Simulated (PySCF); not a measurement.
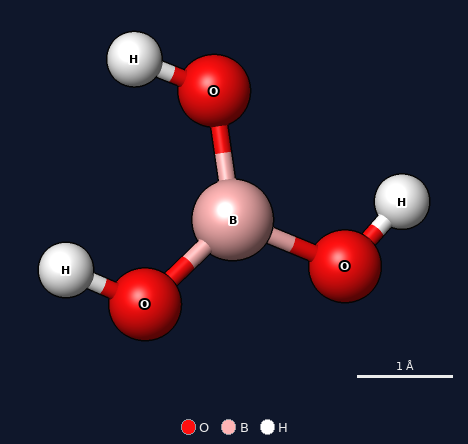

The starting structure (ball-and-stick view, seen at a tilt).

## Geometry relaxation of BH$_{3}$O$_{3}$

BH$_{3}$O$_{3}$ (boric acid), SMILES OB(O)O, computed with PBE0-D3(BJ)/def2-SVP geometry optimisation, gas phase (PySCF 2.14.0).

The input
```
{"job": {"xc": "PBE0", "basis": "def2-SVP", "d3": "d3bj", "grid": 1, "kind": "geom"}, "charge": 0, "multiplicity": 1}
O     -1.170227    -0.810756     0.036895
B      0.047259    -0.216181    -0.043301
O      0.256303     1.132339     0.101898
O      1.115369    -1.006752    -0.278928
H     -1.917169    -0.237568     0.200663
H     -0.507963     1.679677     0.274222
H      1.939341    -0.522844    -0.323218
```

The first line tells a small driver script what to run in PySCF; the rest is the geometry in Å.

Command:
```bash
OMP_NUM_THREADS=1 python <driver script> task.json out
```

Output
```
step   0  E = -252.02407507  max force = 0.009667
step   1  E = -252.02442989  max force = 0.002915
step   2  E = -252.02444318  max force = 0.000293
optimisation converged
```

Trajectory as extended XYZ (Å, eV, eV/Å), 3 frames, from step=0 to step=2
```
7
Properties=species:S:1:pos:R:3:forces:R:3 step=0 energy=-6857.92439
O    -1.1702   -0.8108    0.0369   -0.1845  -0.4365  -0.0360
B     0.0473   -0.2162   -0.0433   -0.0973   0.4971   0.0855
O     0.2563    1.1323    0.1019    0.3166   0.0869  -0.0262
O     1.1154   -1.0068   -0.2789    0.0653  -0.4760  -0.0777
H    -1.9172   -0.2376    0.2007   -0.0267   0.1346   0.0204
H    -0.5080    1.6797    0.2742   -0.1834   0.0028   0.0219
H     1.9393   -0.5228   -0.3232    0.1100   0.1911   0.0121
7
Properties=species:S:1:pos:R:3:forces:R:3 step=1 energy=-6857.93405
O    -1.1616   -0.8385    0.0221    0.0398   0.0592   0.0011
B     0.0507   -0.2105   -0.0454    0.0234  -0.1499  -0.0206
O     0.2494    1.1378    0.1186   -0.0247   0.0381   0.0097
O     1.1326   -0.9968   -0.2939   -0.0307   0.0804   0.0128
H    -1.9046   -0.2572    0.1934   -0.0036  -0.0114  -0.0004
H    -0.5417    1.6519    0.2939    0.0134  -0.0024  -0.0037
H     1.9384   -0.4727   -0.3243   -0.0176  -0.0141   0.0010
7
Properties=species:S:1:pos:R:3:forces:R:3 step=2 energy=-6857.93441
O    -1.1509   -0.8516    0.0170    0.0089   0.0038   0.0003
B     0.0540   -0.2118   -0.0460   -0.0057   0.0108   0.0013
O     0.2343    1.1403    0.1230   -0.0075  -0.0151  -0.0007
O     1.1461   -0.9802   -0.2941    0.0032   0.0128   0.0030
H    -1.9014   -0.2804    0.1890    0.0015  -0.0056  -0.0010
H    -0.5638    1.6439    0.2963    0.0055  -0.0032  -0.0027
H     1.9447   -0.4457   -0.3206   -0.0057  -0.0036  -0.0003
```

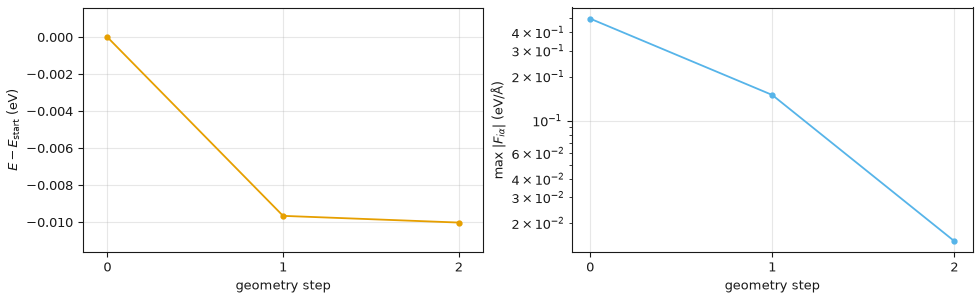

Progress of the relaxation, step by step (steps are counted from 0).

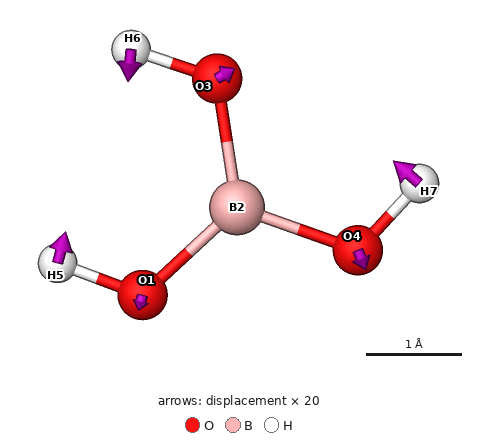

The starting structure with the displacements as pink arrows, magnified 20 times (ball-and-stick view, seen on its broad side). The two geometries are laid on each other by the best rigid fit. The energy falls by 0.010 eV in 2 geometry steps. Largest force component: 0.5 eV/Å at the start, 0.015 eV/Å at the end. H7 moves most after the best rigid fit: 0.019 Å. By element the largest moves are H 0.019 Å, O 0.012 Å, B 0.002 Å. Among the contacts that change: B2–O4 1.350 → 1.358 Å, O1–B2 1.357 → 1.366 Å. Among the angles that change: B2–O4–H7 113.2° → 111.0°. (Atoms are counted from 1 in the order of the input.)

Summary

- outcome: converged
- total energy: −252.024443 hartree
- dipole moment: 3.14 D
- point group: Cs
- hardware: 1 CPU thread, shared host
- wall time: 7.4 s
- peak memory: 0.31 GiB

Hardware: one thread of Arm Neoverse N1. The machine was shared with other jobs.
